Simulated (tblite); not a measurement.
**Geometry relaxation, with input and output: C3H10B2NO (part 2 of 2)**

Continued. System: C3H10B2NO, multiplicity 2, SMILES BCCN[B]OC. Method: GFN2-xTB geometry optimisation, gas phase (tblite 0.8.0). It belongs to a series of runs on one base structure; here: H removed from B.

Geometry of the input (Å):
```
B  -2.9628  0.8808  -0.2903
C  -2.0275  -0.2405  0.3039
C  -0.5809  0.2637  0.4839
N  0.2487  -0.7800  1.0477
B  1.6599  -0.2515  1.3086
O  2.8163  -0.8527  0.6198
C  3.0427  -0.1564  -0.5865
H  -2.7366  1.3486  -1.3491
H  -3.9050  1.2557  0.3232
H  -2.0384  -1.1193  -0.3685
H  -2.4270  -0.5627  1.2985
H  -0.6097  1.1497  1.1604
H  -0.1965  0.5812  -0.5035
H  0.3341  -1.5623  0.3539
H  2.1789  -0.2620  -1.2812
H  3.2676  0.9184  -0.3926
H  3.9291  -0.5988  -1.0794
```

Trajectory as extended XYZ, continued
```
17
Properties=species:S:1:pos:R:3:forces:R:3 step=98 energy=-569.49391
B    -3.3714    0.3670    0.2530   -0.0060   0.0020   0.0130
C    -1.8875   -0.1411    0.2100   -0.0010  -0.0040   0.0090
C    -0.7981    0.9357    0.1063    0.0040   0.0020   0.0000
N     0.5313    0.3670    0.0105    0.0110   0.0220  -0.0030
B     1.4939    0.2488    1.0201   -0.0160   0.0150  -0.0100
O     2.7021   -0.3184    0.9249   -0.0050  -0.0190  -0.0100
C     3.3136   -0.8916   -0.2237    0.0080  -0.0110   0.0160
H    -3.6334    1.4788   -0.0034   -0.0050  -0.0430   0.0090
H    -4.2222   -0.3885    0.5285    0.0140   0.0280  -0.0300
H    -1.7858   -0.8175   -0.6482   -0.0210   0.0120  -0.0050
H    -1.6631   -0.7661    1.0793   -0.0060  -0.0150   0.0020
H    -0.8331    1.5684    0.9955    0.0260   0.0020   0.0010
H    -0.9876    1.5673   -0.7699   -0.0020  -0.0020   0.0000
H     0.6806   -0.0733   -0.8942   -0.0070  -0.0050   0.0090
H     2.5898   -1.0950   -1.0158   -0.0190  -0.0050   0.0090
H     4.0727   -0.2034   -0.6006    0.0210   0.0160  -0.0190
H     3.7910   -1.8262    0.0766    0.0040   0.0050   0.0080
17
Properties=species:S:1:pos:R:3:forces:R:3 step=115 energy=-569.49572
B    -3.3610    0.3437    0.2727    0.0090  -0.0020   0.0030
C    -1.8699   -0.1369    0.1987    0.0040   0.0110  -0.0100
C    -0.7962    0.9564    0.0998   -0.0210   0.0180  -0.0050
N     0.5402    0.4086   -0.0110   -0.0010  -0.0040   0.0220
B     1.4961    0.2866    1.0039   -0.0090   0.0060   0.0250
O     2.6944   -0.3034    0.9273    0.0200   0.0040  -0.0110
C     3.2950   -0.9127   -0.2081   -0.0030  -0.0140   0.0060
H    -3.6455    1.4584    0.0653   -0.0080  -0.0020   0.0050
H    -4.1966   -0.4396    0.5089   -0.0060   0.0070  -0.0060
H    -1.7766   -0.7845   -0.6818   -0.0090  -0.0250  -0.0060
H    -1.6233   -0.7844    1.0450    0.0020  -0.0080   0.0060
H    -0.8286    1.5818    0.9943    0.0000  -0.0020  -0.0030
H    -1.0046    1.5896   -0.7706    0.0080   0.0220   0.0010
H     0.6861   -0.0341   -0.9146    0.0020  -0.0090  -0.0100
H     2.5575   -1.1425   -0.9801    0.0040  -0.0130  -0.0100
H     4.0498   -0.2385   -0.6190   -0.0010   0.0120  -0.0130
H     3.7761   -1.8363    0.1182    0.0080  -0.0010   0.0070
17
Properties=species:S:1:pos:R:3:forces:R:3 step=131 energy=-569.50684
B    -3.3593    0.3652    0.2518   -0.0070  -0.0090   0.0010
C    -1.8771   -0.1402    0.1513   -0.0250  -0.0070  -0.0150
C    -0.7878    0.9408    0.1330   -0.0150  -0.0050   0.0000
N     0.5429    0.3775    0.0374    0.0150   0.0140   0.0070
B     1.5518    0.3666    1.0054   -0.0060   0.0000   0.0150
O     2.7572   -0.2092    0.9035    0.0030  -0.0170   0.0000
C     3.2822   -0.9192   -0.2109    0.0080   0.0020  -0.0170
H    -3.6108    1.5068    0.2480    0.0030   0.0000   0.0020
H    -4.2252   -0.4193    0.3060    0.0110  -0.0060   0.0060
H    -1.7824   -0.7479   -0.7572    0.0160   0.0080  -0.0060
H    -1.6592   -0.8390    0.9666   -0.0080   0.0390  -0.0040
H    -0.8418    1.5312    1.0497    0.0290  -0.0200   0.0140
H    -0.9617    1.6171   -0.7136   -0.0100  -0.0030  -0.0160
H     0.6783   -0.1076   -0.8461   -0.0130   0.0020  -0.0150
H     2.4927   -1.4220   -0.7779    0.0250   0.0060   0.0390
H     3.8110   -0.2243   -0.8711   -0.0180  -0.0430   0.0260
H     3.9822   -1.6644    0.1730   -0.0080   0.0380  -0.0370
17
Properties=species:S:1:pos:R:3:forces:R:3 step=148 energy=-569.50679
B    -3.3416    0.3473    0.2442   -0.0570   0.0460   0.0370
C    -1.8563   -0.1234    0.0655   -0.0040   0.0150   0.0170
C    -0.7729    0.9597    0.1445   -0.0080   0.0100  -0.0040
N     0.5605    0.4001    0.0511    0.0200   0.0060   0.0040
B     1.5916    0.4536    0.9955   -0.0300   0.0010  -0.0200
O     2.7951   -0.1324    0.8930   -0.0080  -0.0360  -0.0690
C     3.2326   -0.9537   -0.1826    0.0490  -0.1060  -0.1970
H    -3.6028    1.4585    0.5124    0.0270  -0.0860  -0.0360
H    -4.2008   -0.4391    0.1216    0.0270   0.0310  -0.0060
H    -1.7436   -0.6673   -0.8799    0.0080   0.0060   0.0270
H    -1.6448   -0.8686    0.8412   -0.0020  -0.0140  -0.0140
H    -0.8465    1.4911    1.0955    0.0030  -0.0120  -0.0050
H    -0.9334    1.6877   -0.6628    0.0260  -0.0110  -0.0060
H     0.6912   -0.1018   -0.8245    0.0090   0.0120   0.0150
H     2.4599   -1.7046   -0.4396    0.3460   0.2580   0.0790
H     3.4518   -0.3346   -1.0752   -0.0900  -0.2590   0.3440
H     4.1530   -1.4604    0.1493   -0.3170   0.1360  -0.1670
17
Properties=species:S:1:pos:R:3:forces:R:3 step=164 energy=-569.51789
B    -3.3441    0.3722    0.2188   -0.0050   0.0250  -0.0050
C    -1.8628   -0.1179    0.0595    0.0010  -0.0030   0.0030
C    -0.7588    0.9436    0.1614   -0.0060   0.0020   0.0050
N     0.5673    0.3634    0.0887   -0.0240  -0.0010   0.0010
B     1.5979    0.4264    1.0317   -0.0050  -0.0080  -0.0100
O     2.8065   -0.1496    0.9114   -0.0270  -0.0330  -0.0210
C     3.2222   -0.9421   -0.1933   -0.0050  -0.0040  -0.0290
H    -3.5853    1.4798    0.5057   -0.0130  -0.0170  -0.0090
H    -4.2146   -0.3940    0.0549    0.0350   0.0300   0.0060
H    -1.7433   -0.6612   -0.8846    0.0150  -0.0050   0.0090
H    -1.6848   -0.8711    0.8360    0.0300  -0.0050  -0.0060
H    -0.8389    1.4723    1.1130   -0.0030   0.0050  -0.0010
H    -0.8844    1.6772   -0.6473   -0.0260  -0.0120   0.0070
H     0.7013   -0.1437   -0.7830    0.0080   0.0030   0.0100
H     2.5454   -1.7911   -0.3379    0.0330   0.0350   0.0150
H     3.2439   -0.3410   -1.1081    0.0070  -0.0210   0.0210
H     4.2256   -1.3112    0.0219   -0.0150   0.0110   0.0040
17
Properties=species:S:1:pos:R:3:forces:R:3 step=181 energy=-569.51982
B    -3.3512    0.3982    0.2016    0.0150  -0.0040   0.0000
C    -1.8750   -0.1188    0.0832    0.0040   0.0050   0.0000
C    -0.7637    0.9349    0.1746   -0.0050   0.0010  -0.0030
N     0.5574    0.3454    0.0918   -0.0050   0.0030   0.0050
B     1.5824    0.3747    1.0423   -0.0080  -0.0060   0.0070
O     2.7913   -0.1971    0.9194   -0.0070   0.0000  -0.0030
C     3.2455   -0.9356   -0.2071    0.0020   0.0040  -0.0010
H    -3.5860    1.5156    0.4496    0.0040   0.0070  -0.0030
H    -4.2272   -0.3584    0.0382   -0.0130  -0.0100   0.0050
H    -1.7484   -0.6825   -0.8482    0.0050   0.0030   0.0000
H    -1.7088   -0.8584    0.8748    0.0000  -0.0030   0.0030
H    -0.8340    1.4672    1.1252    0.0060  -0.0030  -0.0090
H    -0.8944    1.6658   -0.6352    0.0020   0.0010   0.0000
H     0.6867   -0.1562   -0.7837   -0.0010   0.0050   0.0020
H     2.6426   -1.8377   -0.3436   -0.0070  -0.0050  -0.0010
H     3.1944   -0.3277   -1.1144   -0.0060   0.0090  -0.0100
H     4.2813   -1.2174   -0.0197    0.0140  -0.0080   0.0080
17
Properties=species:S:1:pos:R:3:forces:R:3 step=197 energy=-569.52156
B    -3.3470    0.3889    0.2103   -0.0030   0.0000  -0.0050
C    -1.8672   -0.1210    0.1126   -0.0030   0.0000  -0.0010
C    -0.7637    0.9444    0.1572   -0.0030  -0.0010  -0.0010
N     0.5606    0.3628    0.0759    0.0030   0.0020   0.0030
B     1.5484    0.3145    1.0644   -0.0010  -0.0040   0.0000
O     2.7528   -0.2679    0.9479    0.0060   0.0030  -0.0020
C     3.2420   -0.9312   -0.2104   -0.0020  -0.0100  -0.0010
H    -3.5911    1.5277    0.3085   -0.0010  -0.0010   0.0000
H    -4.2168   -0.3924    0.1728    0.0050   0.0040   0.0020
H    -1.7476   -0.7086   -0.8053   -0.0010   0.0000  -0.0010
H    -1.6821   -0.8378    0.9202    0.0020   0.0010   0.0000
H    -0.8280    1.5026    1.0931    0.0060  -0.0020  -0.0010
H    -0.9065    1.6501   -0.6716   -0.0070   0.0010   0.0010
H     0.7073   -0.1050   -0.8153    0.0020  -0.0010   0.0030
H     2.6050   -1.7837   -0.4638    0.0000   0.0000   0.0010
H     3.2785   -0.2450   -1.0612    0.0010   0.0020   0.0030
H     4.2483   -1.2862    0.0137   -0.0060   0.0070  -0.0010
```

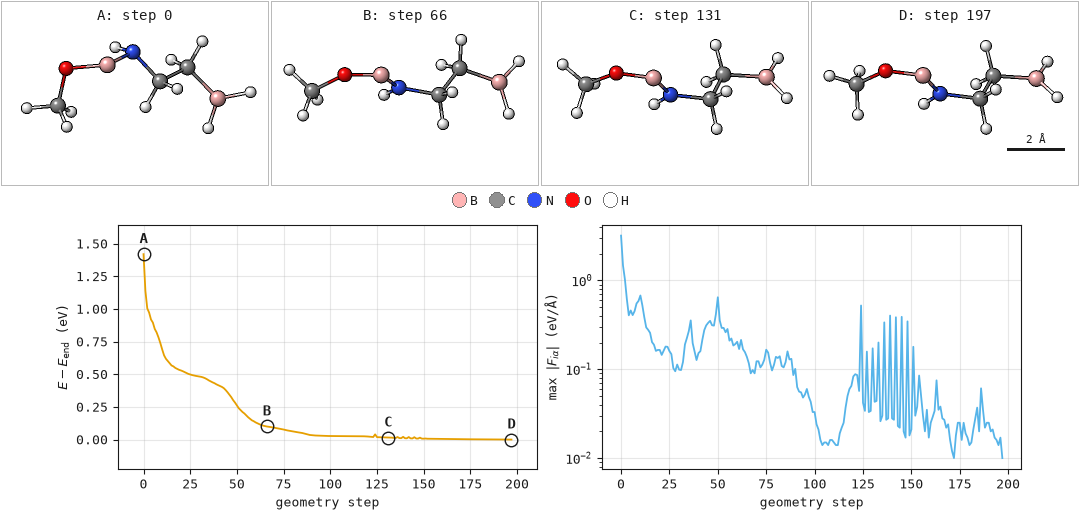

Frames of the relaxation (ball-and-stick view, seen at a tilt) above the curves, on which the letters mark them (steps are counted from 0).

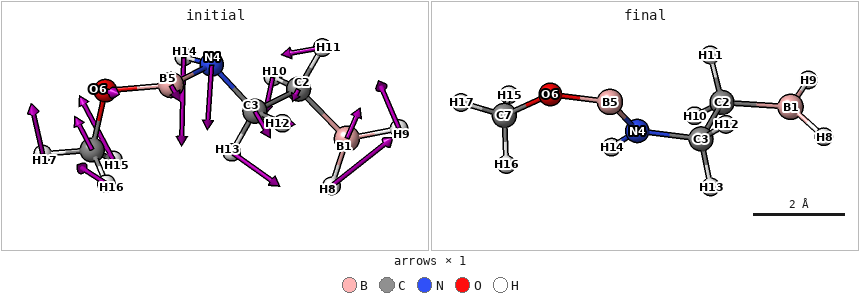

Before (left) and after (right) the relaxation, at one scale (ball-and-stick view, seen at a tilt). The pink arrows give the displacements, at true length. H8 moves most after the best rigid fit: 2.03 Å. Largest moves by element: H 2.03 Å, N 1.48 Å, C 0.87 Å, B 0.77 Å, O 0.50 Å. Among the contacts that change: B5–O6 1.474 → 1.343 Å, N4–B5 1.529 → 1.398 Å, N4–H14 1.049 → 1.017 Å, C2–H11 1.119 → 1.096 Å. Among the angles that change: C3–N4–B5 110.2° → 128.3°, B5–O6–C7 108.9° → 125.6°, B5–N4–H14 107.2° → 120.1°. The energy falls by 1.420 eV in 197 geometry steps. The largest force component goes from 3.2 to 0.01 eV/Å. (Atoms are counted from 1 in the order of the input.)

The GFN2-xTB geometry optimisation behind this (17 atoms in its input) took 1 s of wall time on one thread of Arm Neoverse V2, with a peak memory of 0.17 GiB. The host was shared with other jobs.
